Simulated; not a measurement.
## Decaying states in the gap of BaHf2MgN4: decaying states in the gap, plane (100), k-mesh 6×4×6

PBE DFT, plane waves, PAW files; complex bands by layer matching along the plane's normal.

The same for the (100) plane, at (0, 0) and (0.5, 0), to see how the decay depends on direction.

The structure was built from a prototype and need not be the compound's stable phase.

input.yaml

```yaml
crystal:
  lattice:
    - [4.04391913, 0.0, 0.0]
    - [0.0, 8.148269683, 0.0]
    - [0.0, 0.0, 4.04391913]
  atoms:
    - { symbol: Mg, position: [0.5, 0.1041809549, 0.0] }
    - { symbol: Ba, position: [0.0, 0.8549911009, 0.5] }
    - { symbol: Hf, position: [0.0, 0.4093962414, 0.5] }
    - { symbol: Hf, position: [0.5, 0.5994957481, 0.0] }
    - { symbol: "N", position: [0.5, 0.848744437, 0.0] }
    - { symbol: "N", position: [0.0, 0.1636065255, 0.5] }
    - { symbol: "N", position: [0.0, 0.5097924961, 0.0] }
    - { symbol: "N", position: [0.5, 0.5097924961, 0.5] }
kpoints:
  mp_grid: { grid: [6, 4, 6] }
scf:
  occupations: { method: fixed }
hamiltonian:
  xc: pbe
output:
  eigenvalues: true
  transmission:
    leads: [[0, 0]]
    kpoints: [[0.0, 0.0], [0.5, 0.0]]
    e_range: [-1.0, 1.77]
    de: 0.05
```

Launch:

```sh
> dft run input.yaml --threads 2 --pin off --max-ram 4096MiB --backend cpu --events-out ev --progress --plain --runs-dir out
```

Before running it: what should come out for the im kz of the slowest decaying states against energy?

Inside the gap the slowest decay grows from the band edges towards mid-gap. At its top, κ = 0.14 Å⁻¹, tunnelling falls as exp(−2κL), a factor of 1.3 for each Å.

Numbers from this step:

```yaml
decay_constant_at_the_filling_level_zone_centre: 0.1379 Å⁻¹
decay_constant_at_the_filling_level_slowest_listed_point: 0.1379 Å⁻¹
```

K parallel (0, 0); values up to 1.5 1/Å, a degenerate pair printed once or twice; energies at which all values exceed this have no row. Im kz of the slowest decaying states against energy, zero at the highest filled level on the SCF mesh:

| energy (eV) | decay 1 (Å⁻¹) | decay 2 (Å⁻¹) | decay 3 (Å⁻¹) | decay 4 (Å⁻¹) |
| --- | --- | --- | --- | --- |
| -1.0000 | 0.0942 | 0.333 | 0.358 | 0.475 |
| -0.7500 | 0.317 | 0.398 | 0.492 | 0.616 |
| -0.5000 | 0.0561 | 0.0872 | 0.423 | 0.476 |
| -0.2500 | 0.173 | 0.230 | 0.440 | 0.472 |
| 0.0000 | 0.00906 | 0.00997 | 0.203 | 0.279 |
| 0.2500 | 0.133 | 0.135 | 0.214 | 0.316 |
| 0.5000 | 0.127 | 0.163 | 0.235 | 0.347 |
| 0.7500 | 0.0349 | 0.167 | 0.259 | 0.373 |
| 1.0000 | 0.155 | 0.276 | 0.393 | 0.437 |
| 1.2500 | 0.129 | 0.283 | 0.410 | 0.425 |
| 1.5000 | 0.0745 | 0.280 | 0.410 | 0.415 |
| 1.7500 | 0.264 | 0.392 | 0.398 | 0.433 |

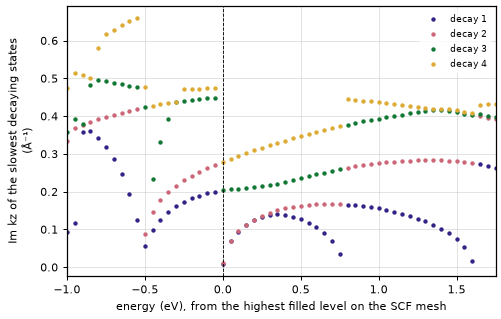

Im kz of the slowest decaying states, plotted against energy.

K parallel (0, 0). The Re kz of states that move upwards by energy, zero at the highest filled level on the SCF mesh:

| energy (eV) | channel 1 (Å⁻¹) | channel 2 (Å⁻¹) | channel 3 (Å⁻¹) |
| --- | --- | --- | --- |
| -1.000 | -0.462 | -0.313 | - |
| -0.800 | -0.365 | -0.364 | -0.226 |
| -0.600 | -0.296 | -0.206 | -0.111 |
| -0.400 | -0.256 | -0.227 | - |
| -0.200 | -0.157 | -0.151 | - |
| 0.000 | - | - | - |
| 0.200 | - | - | - |
| 0.400 | - | - | - |
| 0.600 | - | - | - |
| 0.800 | 0.0516 | - | - |
| 1.000 | 0.143 | - | - |
| 1.200 | 0.204 | - | - |
| 1.400 | 0.256 | - | - |
| 1.600 | 0.305 | - | - |

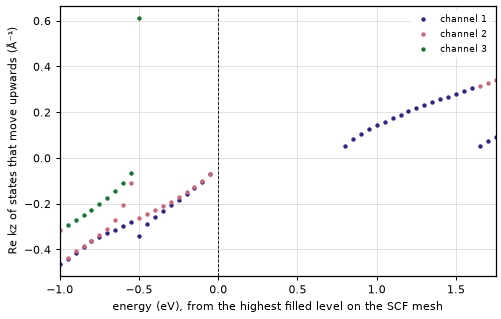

Re kz of states that move upwards against energy.

K parallel (0.5, 0); values up to 1.5 1/Å, a degenerate pair printed once or twice; energies at which all values exceed this have no row.

| energy (eV) | decay 1 (Å⁻¹) | decay 2 (Å⁻¹) | decay 3 (Å⁻¹) | decay 4 (Å⁻¹) |
| --- | --- | --- | --- | --- |
| -1.0000 | 0.0903 | 0.163 | 0.349 | 0.438 |
| -0.7500 | 0.270 | 0.389 | 0.448 | 0.535 |
| -0.5000 | 0.332 | 0.421 | 0.449 | 0.631 |
| -0.2500 | 0.179 | 0.377 | 0.444 | 0.447 |
| 0.0000 | 0.0740 | 0.0865 | 0.241 | 0.380 |
| 0.2500 | 0.182 | 0.230 | 0.280 | 0.346 |
| 0.5000 | 0.203 | 0.306 | 0.31 | 0.338 |
| 0.7500 | 0.164 | 0.324 | 0.361 | 0.381 |
| 1.0000 | 0.0573 | 0.337 | 0.406 | 0.431 |
| 1.2500 | 0.344 | 0.417 | 0.443 | 0.498 |
| 1.5000 | 0.346 | 0.409 | 0.448 | 0.486 |
| 1.7500 | 0.345 | 0.394 | 0.402 | 0.466 |

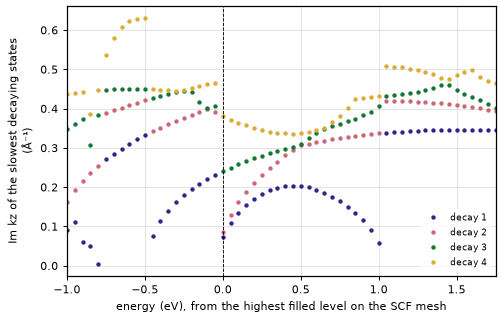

K parallel (0.5, 0). Table of Re kz of states that move upwards by energy, zero at the highest filled level on the SCF mesh:

| energy (eV) | channel 1 (Å⁻¹) | channel 2 (Å⁻¹) | channel 3 (Å⁻¹) |
| --- | --- | --- | --- |
| -1.0000 | 0.303 | - | - |
| -0.7500 | -0.236 | 0.350 | 0.400 |
| -0.5000 | -0.0461 | 0.459 | 0.491 |
| -0.2500 | 0.571 | 0.595 | - |
| 0.0000 | - | - | - |
| 0.2500 | - | - | - |
| 0.5000 | - | - | - |
| 0.7500 | - | - | - |
| 1.0000 | - | - | - |
| 1.2500 | -0.621 | - | - |
| 1.5000 | -0.543 | - | - |
| 1.7500 | -0.479 | - | - |

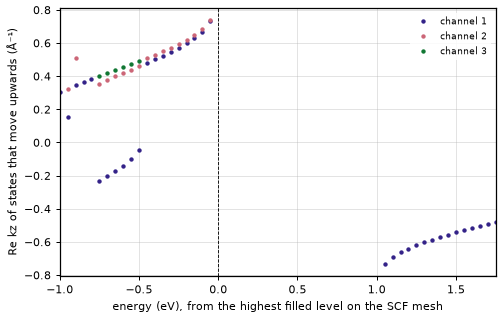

Re kz of states that move upwards, plotted against energy.

Wall times in the study that this comes from, which may hold more runs than are used here (PBE, BaHf2MgN4, 8 atoms), all on 2 threads of Arm Neoverse V2, shared host:

| run | k-mesh | cutoff | wall time |
| --- | --- | --- | --- |
| cell relaxation | 6×6×4 | 420 eV | 1.9 min |
| SCF and bands | 6×6×4 | 420 eV | 47 s |
| SCF and transmission | 6×6×4 | 420 eV | 21 s |
| SCF and transmission | 6×4×6 | 420 eV | 83 s |
| SCF and bands | 6×6×4 | 1320 eV | 2 min |
| SCF and transmission | 6×6×4 | 1320 eV | 3.9 min |
| SCF and transmission (altered settings) | 6×6×4 | 420 eV | 20 s |

[Logs are printed without paths, hosts, clocks, repeated set-up lines and the standing remarks that a program may print on its own settings, such as how far it seeks lower states.]

[Hosts, paths, dates, database ids (printed as entryN), source tags and the programs' standing remarks are cut or masked in the printed files.]
